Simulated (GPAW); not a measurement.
# Charge redistribution in K₂Te

K₂Te in the cubic space group Fm3̄m; a = 8.230 Å. The map shows the electron density less that of free, spherical, neutral atoms set at the same places, in a plane through a Te atom and its nearest K neighbour. It comes from a density by PBE in GPAW (a 450 eV cutoff and 5 × 5 × 5 k-points). The geometry is the one relaxed with PBE. Red marks more electrons than in the free atoms, blue fewer; grey discs hide the 0.65 Å about each nucleus in or near the plane.

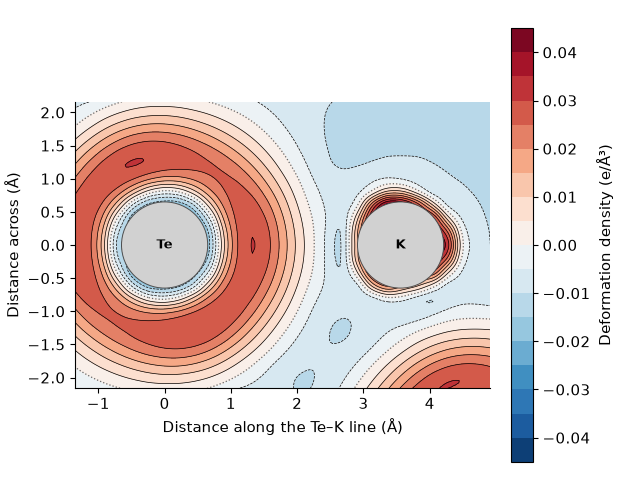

Te and K are 3.56 Å apart. Along the line between them the deformation density peaks 1.35 Å from Te, at 0.031 e/Å³; halfway it is 0.018 e/Å³. Counted over the region closer to an atom than to any other, the charges are Te −0.58 e and K +0.29 e (positive where electrons were lost). In the whole cell, more than half an ångström from the nuclei, the deformation density runs from −0.027 to 0.061 e/Å³.

Values given without a source come from calculations.

Measured cost: 24 s on 1 thread of Intel Xeon at 2.80GHz (Skylake/Cascade Lake), shared host (GPAW, SCF and density, PBE, K2Te, 3 atoms, k-mesh 5×5×5, cutoff 450 eV).
